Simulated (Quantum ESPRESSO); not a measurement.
# BAs, zinc blende or diamond type, strained in the (001) plane, stepped through biaxial strain in the plane, part 3 of 6

Aim: how the results for BAs, zinc blende or diamond type, strained in the (001) plane change with biaxial strain in the plane.

Quantum ESPRESSO 7.5; plane-wave DFT, PBE, GBRV ultrasoft pseudopotentials.

So far. Step 2 (Variable-cell relaxation of the reference):  The last row is no step: it is a fresh SCF in the final cell with a new plane-wave basis, +0 meV from the row before. Step 3 (Relaxing cell and ions, -4 %):  The last row is no step: it is a fresh SCF in the final cell with a new plane-wave basis, -0 meV from the row before.

## 5. Complex band structure, -4 %

Level of this step: complex band structure by pwcond; plane-wave DFT, PBE, GBRV ultrasoft pseudopotentials (Quantum ESPRESSO).

pwcond with ikind = 0 solves for the decaying states at each energy.

Contents of m0.cbs.in:

```
&inputcond
  outdir = './out'
  prefixl = 'm0.scf'
  band_file = 'm0.cbs'
  ikind = 0
  ewind = 4.0
  epsproj = 1e-05
  nz1 = 7
  energy0 = 3.5
  denergy = -0.1
/
3
  0.00000000 0.00000000 1.00000000
  0.50000000 0.00000000 1.00000000
  0.50000000 0.50000000 1.00000000
46
```

Run with:

```console
> OMP_NUM_THREADS=1 mpirun -n 4 pwcond.x -in m0.cbs.in > m0.cbs.out
```

Log:

```text
[banner, memory and clock lines left out]
Program PWCOND v.7.5 starts

          URL

     ./out/m0.scf.save/

     IMPORTANT: XC functional enforced from input :
     Exchange-correlation= PBE
                           (   1   4   3   4   0   0   0)
     Any further DFT definition will be discarded
     Please, verify this is what you really want

     Reading collected, re-writing distributed wavefunctions

===== INPUT FILE containing the left lead =====

     GEOMETRY:

     lattice parameter (alat)  =       6.1817  a.u.
     the volume                =     354.6855 (a.u.)^3
     the cross section         =      38.2136 (a.u.)^2
     l of the unit cell        =       1.5015 (alat)
     number of atoms/cell      =            4
     number of atomic types    =            2

     crystal axes: (cart. coord. in units of alat)
               a(1) = (  1.0000  0.0000  0.0000 )
               a(2) = (  0.0000  1.0000  0.0000 )
               a(3) = (  0.0000  0.0000  1.5015 )

   Cartesian axes

     site n.     atom                  positions (alat units)
          1        B      tau(  1)=(  0.0000  0.0000  1.5015  )
          2        As     tau(  2)=(  0.5000  0.0000  0.3754  )
          3        B      tau(  3)=(  0.5000  0.5000  0.7507  )
          4        As     tau(  4)=(  0.0000  0.5000  1.1261  )

     nr1s                      =           25
     nr2s                      =           25
     nr3s                      =           40
     nr1sx                     =           25
     nr2sx                     =           25
     nr3sx                     =           40
     nr1                       =           27
     nr2                       =           27
     nr3                       =           45
     nr1x                      =           27
     nr2x                      =           27
     nr3x                      =           45

 _______________________________
  Radii of nonlocal spheres:

     type       ibeta     ang. mom.          radius (alat units)
       B          1         0                    0.2023
       B          2         0                    0.2023
       B          3         1                    0.2023
       B          4         1                    0.2023
       As         1         0                    0.3117
       As         2         0                    0.3117
       As         3         1                    0.3117
       As         4         1                    0.3117
       As         5         2                    0.3117
       As         6         2                    0.3117
----- General information -----

----- Complex band structure calculation -----

     nrx                       =           25
     nry                       =           25
     nz1                       =            7

     energy0               =         3.5E+00
     denergy               =        -1.0E-01
     nenergy               =         46
     ecut2d                =         4.0E+01
     ewind                 =         4.0E+00
     epsproj               =         1.0E-05

     number of k_|| points=    3
                       cryst. coord.
        k(    1) = (   0.0000000   0.0000000), wk =   0.3333333
        k(    2) = (   0.5000000   0.0000000), wk =   0.3333333
        k(    3) = (   0.5000000   0.5000000), wk =   0.3333333
----- Information about left lead -----

     nocros                   =            8
     noins                    =           44
     norb                     =           60
     norbf                    =           60
     nrz                      =           40

      iorb      type   ibeta   ang. mom.   m       position (alat)
        1        1       1        0        1   taunew(   1)=(  0.0000  0.0000  0.0000)
        2        1       2        0        1   taunew(   2)=(  0.0000  0.0000  0.0000)
        3        1       3        1        1   taunew(   3)=(  0.0000  0.0000  0.0000)
        4        1       3        1        2   taunew(   4)=(  0.0000  0.0000  0.0000)
        5        1       3        1        3   taunew(   5)=(  0.0000  0.0000  0.0000)
        6        1       4        1        1   taunew(   6)=(  0.0000  0.0000  0.0000)
        7        1       4        1        2   taunew(   7)=(  0.0000  0.0000  0.0000)
        8        1       4        1        3   taunew(   8)=(  0.0000  0.0000  0.0000)
        9        2       1        0        1   taunew(   9)=(  0.5000  0.0000  0.3754)
       10        2       2        0        1   taunew(  10)=(  0.5000  0.0000  0.3754)
       11        2       3        1        1   taunew(  11)=(  0.5000  0.0000  0.3754)
       12        2       3        1        2   taunew(  12)=(  0.5000  0.0000  0.3754)
       13        2       3        1        3   taunew(  13)=(  0.5000  0.0000  0.3754)
       14        2       4        1        1   taunew(  14)=(  0.5000  0.0000  0.3754)
       15        2       4        1        2   taunew(  15)=(  0.5000  0.0000  0.3754)
       16        2       4        1        3   taunew(  16)=(  0.5000  0.0000  0.3754)
       17        2       5        2        1   taunew(  17)=(  0.5000  0.0000  0.3754)
       18        2       5        2        2   taunew(  18)=(  0.5000  0.0000  0.3754)
       19        2       5        2        3   taunew(  19)=(  0.5000  0.0000  0.3754)
       20        2       5        2        4   taunew(  20)=(  0.5000  0.0000  0.3754)
       21        2       5        2        5   taunew(  21)=(  0.5000  0.0000  0.3754)
       22        2       6        2        1   taunew(  22)=(  0.5000  0.0000  0.3754)
       23        2       6        2        2   taunew(  23)=(  0.5000  0.0000  0.3754)
       24        2       6        2        3   taunew(  24)=(  0.5000  0.0000  0.3754)
       25        2       6        2        4   taunew(  25)=(  0.5000  0.0000  0.3754)
       26        2       6        2        5   taunew(  26)=(  0.5000  0.0000  0.3754)
       27        1       1        0        1   taunew(  27)=(  0.5000  0.5000  0.7507)
       28        1       2        0        1   taunew(  28)=(  0.5000  0.5000  0.7507)
       29        1       3        1        1   taunew(  29)=(  0.5000  0.5000  0.7507)
       30        1       3        1        2   taunew(  30)=(  0.5000  0.5000  0.7507)
       31        1       3        1        3   taunew(  31)=(  0.5000  0.5000  0.7507)
       32        1       4        1        1   taunew(  32)=(  0.5000  0.5000  0.7507)
       33        1       4        1        2   taunew(  33)=(  0.5000  0.5000  0.7507)
       34        1       4        1        3   taunew(  34)=(  0.5000  0.5000  0.7507)
       35        2       1        0        1   taunew(  35)=(  0.0000  0.5000  1.1261)
       36        2       2        0        1   taunew(  36)=(  0.0000  0.5000  1.1261)
       37        2       3        1        1   taunew(  37)=(  0.0000  0.5000  1.1261)
       38        2       3        1        2   taunew(  38)=(  0.0000  0.5000  1.1261)
       39        2       3        1        3   taunew(  39)=(  0.0000  0.5000  1.1261)
       40        2       4        1        1   taunew(  40)=(  0.0000  0.5000  1.1261)
       41        2       4        1        2   taunew(  41)=(  0.0000  0.5000  1.1261)
       42        2       4        1        3   taunew(  42)=(  0.0000  0.5000  1.1261)
       43        2       5        2        1   taunew(  43)=(  0.0000  0.5000  1.1261)
       44        2       5        2        2   taunew(  44)=(  0.0000  0.5000  1.1261)
       45        2       5        2        3   taunew(  45)=(  0.0000  0.5000  1.1261)
       46        2       5        2        4   taunew(  46)=(  0.0000  0.5000  1.1261)
       47        2       5        2        5   taunew(  47)=(  0.0000  0.5000  1.1261)
       48        2       6        2        1   taunew(  48)=(  0.0000  0.5000  1.1261)
       49        2       6        2        2   taunew(  49)=(  0.0000  0.5000  1.1261)
       50        2       6        2        3   taunew(  50)=(  0.0000  0.5000  1.1261)
       51        2       6        2        4   taunew(  51)=(  0.0000  0.5000  1.1261)
       52        2       6        2        5   taunew(  52)=(  0.0000  0.5000  1.1261)
       53        1       1        0        1   taunew(  53)=(  0.0000  0.0000  1.5015)
       54        1       2        0        1   taunew(  54)=(  0.0000  0.0000  1.5015)
       55        1       3        1        1   taunew(  55)=(  0.0000  0.0000  1.5015)
       56        1       3        1        2   taunew(  56)=(  0.0000  0.0000  1.5015)
       57        1       3        1        3   taunew(  57)=(  0.0000  0.0000  1.5015)
       58        1       4        1        1   taunew(  58)=(  0.0000  0.0000  1.5015)
       59        1       4        1        2   taunew(  59)=(  0.0000  0.0000  1.5015)
       60        1       4        1        3   taunew(  60)=(  0.0000  0.0000  1.5015)
    k slab    z(k)  z(k+1)     crossing(iorb=1,norb)
    1   0.0000 0.0375 0.0375   111111110000000000000000000000000000000000000000000000000000
    2   0.0375 0.0751 0.0375   111111111111111111111111110000000000000000000000000000000000
    3   0.0751 0.1126 0.0375   111111111111111111111111110000000000000000000000000000000000
    4   0.1126 0.1501 0.0375   111111111111111111111111110000000000000000000000000000000000
    5   0.1501 0.1877 0.0375   111111111111111111111111110000000000000000000000000000000000
    6   0.1877 0.2252 0.0375   111111111111111111111111110000000000000000000000000000000000
    7   0.2252 0.2628 0.0375   000000001111111111111111110000000000000000000000000000000000
    8   0.2628 0.3003 0.0375   000000001111111111111111110000000000000000000000000000000000
    9   0.3003 0.3378 0.0375   000000001111111111111111110000000000000000000000000000000000
   10   0.3378 0.3754 0.0375   000000001111111111111111110000000000000000000000000000000000
   11   0.3754 0.4129 0.0375   000000001111111111111111110000000000000000000000000000000000
   12   0.4129 0.4504 0.0375   000000001111111111111111110000000000000000000000000000000000
   13   0.4504 0.4880 0.0375   000000001111111111111111110000000000000000000000000000000000
   14   0.4880 0.5255 0.0375   000000001111111111111111110000000000000000000000000000000000
   15   0.5255 0.5631 0.0375   000000001111111111111111111111111100000000000000000000000000
   16   0.5631 0.6006 0.0375   000000001111111111111111111111111100000000000000000000000000
   17   0.6006 0.6381 0.0375   000000001111111111111111111111111100000000000000000000000000
   18   0.6381 0.6757 0.0375   000000001111111111111111111111111100000000000000000000000000
   19   0.6757 0.7132 0.0375   000000001111111111111111111111111100000000000000000000000000
   20   0.7132 0.7507 0.0375   000000000000000000000000001111111100000000000000000000000000
   21   0.7507 0.7883 0.0375   000000000000000000000000001111111100000000000000000000000000
   22   0.7883 0.8258 0.0375   000000000000000000000000001111111111111111111111111100000000
   23   0.8258 0.8633 0.0375   000000000000000000000000001111111111111111111111111100000000
   24   0.8633 0.9009 0.0375   000000000000000000000000001111111111111111111111111100000000
   25   0.9009 0.9384 0.0375   000000000000000000000000001111111111111111111111111100000000
   26   0.9384 0.9760 0.0375   000000000000000000000000001111111111111111111111111100000000
   27   0.9760 1.0135 0.0375   000000000000000000000000000000000011111111111111111100000000
   28   1.0135 1.0510 0.0375   000000000000000000000000000000000011111111111111111100000000
   29   1.0510 1.0886 0.0375   000000000000000000000000000000000011111111111111111100000000
   30   1.0886 1.1261 0.0375   000000000000000000000000000000000011111111111111111100000000
   31   1.1261 1.1636 0.0375   000000000000000000000000000000000011111111111111111100000000
   32   1.1636 1.2012 0.0375   000000000000000000000000000000000011111111111111111100000000
   33   1.2012 1.2387 0.0375   000000000000000000000000000000000011111111111111111100000000
   34   1.2387 1.2762 0.0375   000000000000000000000000000000000011111111111111111100000000
   35   1.2762 1.3138 0.0375   000000000000000000000000000000000011111111111111111111111111
   36   1.3138 1.3513 0.0375   000000000000000000000000000000000011111111111111111111111111
   37   1.3513 1.3889 0.0375   000000000000000000000000000000000011111111111111111111111111
   38   1.3889 1.4264 0.0375   000000000000000000000000000000000011111111111111111111111111
   39   1.4264 1.4639 0.0375   000000000000000000000000000000000011111111111111111111111111
   40   1.4639 1.5015 0.0375   000000000000000000000000000000000000000000000000000011111111
 ngper, shell number =          121          20
 ngper, n2d =          121         118
---  E-Ef =    3.5000000  k =    0.0000000   0.0000000
---  ie =          1  ik =          1
 Nchannels of the left tip =            3
 Right moving states:
   k1(2pi/a)   k2(2pi/a)   E-Ef (eV)
   0.1197905  -0.0000000   3.5000000
   0.1197905  -0.0000000   3.5000000
   0.3753636   0.0000000   3.5000000
 Left moving states:
   k1(2pi/a)   k2(2pi/a)   E-Ef (eV)
  -0.1197904  -0.0000000   3.5000000
  -0.1197904  -0.0000000   3.5000000
  -0.3753634   0.0000000   3.5000000

---  E-Ef =    3.4000000  k =    0.0000000   0.0000000
---  ie =          2  ik =          1
 Nchannels of the left tip =            4
 Right moving states:
   k1(2pi/a)   k2(2pi/a)   E-Ef (eV)
  -0.0268187   0.0000000   3.4000000
   0.1049824  -0.0000000   3.4000000
   0.1049824  -0.0000000   3.4000000
   0.3616183   0.0000000   3.4000000
 Left moving states:
   k1(2pi/a)   k2(2pi/a)   E-Ef (eV)
   0.0268182  -0.0000000   3.4000000
  -0.1049902  -0.0000000   3.4000000
  -0.1049902  -0.0000000   3.4000000
  -0.3616181   0.0000000   3.4000000
[... further energies and points left out ...]
---  E-Ef =   -0.9000000  k =    0.5000000   0.5000000
---  ie =         45  ik =          3
 Nchannels of the left tip =            0
 Right moving states:
   k1(2pi/a)   k2(2pi/a)   E-Ef (eV)
 Left moving states:
   k1(2pi/a)   k2(2pi/a)   E-Ef (eV)

---  E-Ef =   -1.0000000  k =    0.5000000   0.5000000
---  ie =         46  ik =          3
 Nchannels of the left tip =            0
 Right moving states:
   k1(2pi/a)   k2(2pi/a)   E-Ef (eV)
 Left moving states:
   k1(2pi/a)   k2(2pi/a)   E-Ef (eV)

Note: The following floating-point exceptions are signalling: IEEE_UNDERFLOW_FLAG IEEE_DENORMAL
Note: The following floating-point exceptions are signalling: IEEE_UNDERFLOW_FLAG IEEE_DENORMAL
Note: The following floating-point exceptions are signalling: IEEE_UNDERFLOW_FLAG IEEE_DENORMAL
Note: The following floating-point exceptions are signalling: IEEE_UNDERFLOW_FLAG IEEE_DENORMAL
```

Elapsed: 88 s, on 4 MPI ranks of Intel Xeon Platinum 8259CL at 2.50GHz (Skylake/Cascade Lake), shared host; peak memory 0.27 GiB.

K across = (0, 0) in the cell's reciprocal vectors; values within 0.0025 1/Å of each other count once, columns are sorted by size at each energy, a dash where no further value was kept. Im kz of the slowest decaying states against energy, zero at the highest filled level of the SCF mesh:

```csv
energy (eV),decay 1 (Å⁻¹),decay 2 (Å⁻¹),decay 3 (Å⁻¹)
-1.00,0.848,1.82,2.04
-0.70,0.796,1.80,2.02
-0.50,0.089,0.759,1.79
-0.20,0.155,0.699,1.77
0.00,0.009,0.184,0.657
0.10,0.073,0.196,0.635
0.30,0.12,0.217,0.587
0.60,0.158,0.242,0.508
0.90,0.179,0.262,0.412
1.10,0.187,0.273,0.333
1.40,0.146,0.192,0.287
1.60,0.19,0.294,1.65
1.90,0.183,0.302,1.62
2.20,0.167,0.309,1.60
2.40,0.151,0.312,1.59
2.70,0.115,0.316,1.57
3.00,0.036,0.32,1.54
3.20,0.324,1.53,1.73
3.50,0.089,0.333,1.51
```

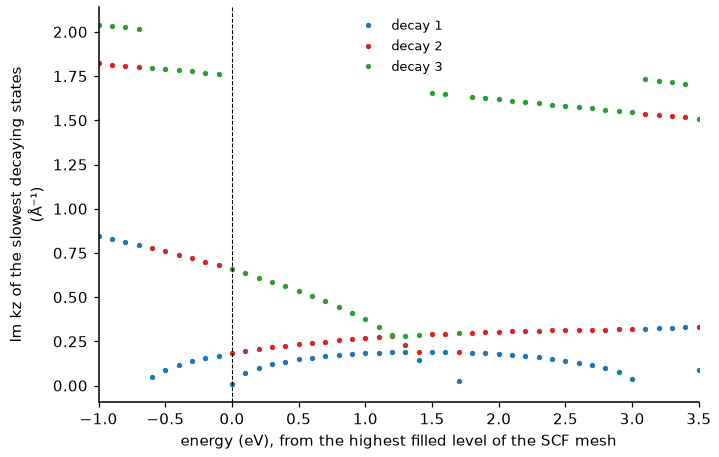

Im kz of the slowest decaying states, plotted against energy.

K across = (1/2, 0) in the cell's reciprocal vectors; values within 0.0025 1/Å of each other count once, columns are sorted by size at each energy, a dash where no further value was kept. Table of Im kz of the slowest decaying states by energy, zero at the highest filled level of the SCF mesh:

```csv
energy (eV),decay 1 (Å⁻¹),decay 2 (Å⁻¹),decay 3 (Å⁻¹)
-1.000,0.224,0.589,1.25
-0.500,0.239,0.648,1.19
0.000,0.244,0.67,1.13
0.500,0.239,0.672,1.06
1.000,0.224,0.662,0.989
1.500,0.195,0.641,0.913
2.000,0.145,0.611,0.829
2.500,0.572,0.734,2.04
3.000,0.523,0.62,2.00
3.500,0.461,0.466,1.96
```

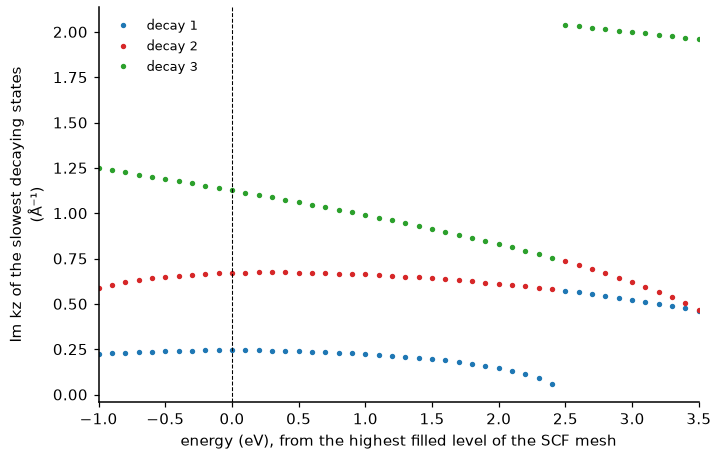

Im kz of the slowest decaying states against energy.

K across = (1/2, 1/2) in the cell's reciprocal vectors; values within 0.0025 1/Å of each other count once, columns are sorted by size at each energy, a dash where no further value was kept. Im kz of the slowest decaying states against energy, zero at the highest filled level of the SCF mesh:

```csv
energy (eV),decay 1 (Å⁻¹),decay 2 (Å⁻¹),decay 3 (Å⁻¹)
-1.0000,0.299,0.308,2.23
-0.8000,0.288,0.297,2.22
-0.5000,0.269,0.278,2.20
-0.3000,0.253,0.263,2.19
0.0000,0.225,0.234,2.17
0.2000,0.203,0.212,2.15
0.5000,0.16,0.168,2.13
0.7000,0.12,0.128,2.12
1.0000,2.1,2.15,2.44
1.2000,2.09,2.14,2.43
1.5000,2.06,2.12,2.42
1.7000,2.05,2.11,2.41
2.0000,2.03,2.09,2.39
2.2000,2.02,2.08,2.38
2.5000,1.99,2.07,2.37
2.7000,1.98,2.06,2.36
3.0000,1.96,2.04,2.34
3.2000,1.94,2.03,2.33
3.5000,1.92,2.01,2.32
```

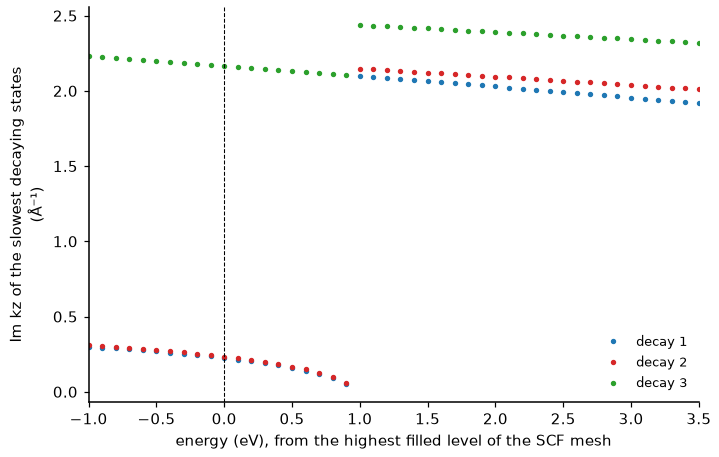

Im kz of the slowest decaying states against energy.

[end of part 3 of 6]

[Logs are printed without paths, hosts, clocks, repeated set-up lines and the standing remarks that a program may print on its own settings, such as how far it seeks lower states.]

[Hosts, paths, dates, database ids (printed as entryN), source tags and the programs' standing remarks are cut or masked in the printed files.]

[Maps of the electrostatic potential energy from the unnamed code leave out the sawtooth potential of an applied field or a dipole correction, so their vacuum need not be flat; planar profiles and work functions include it.]
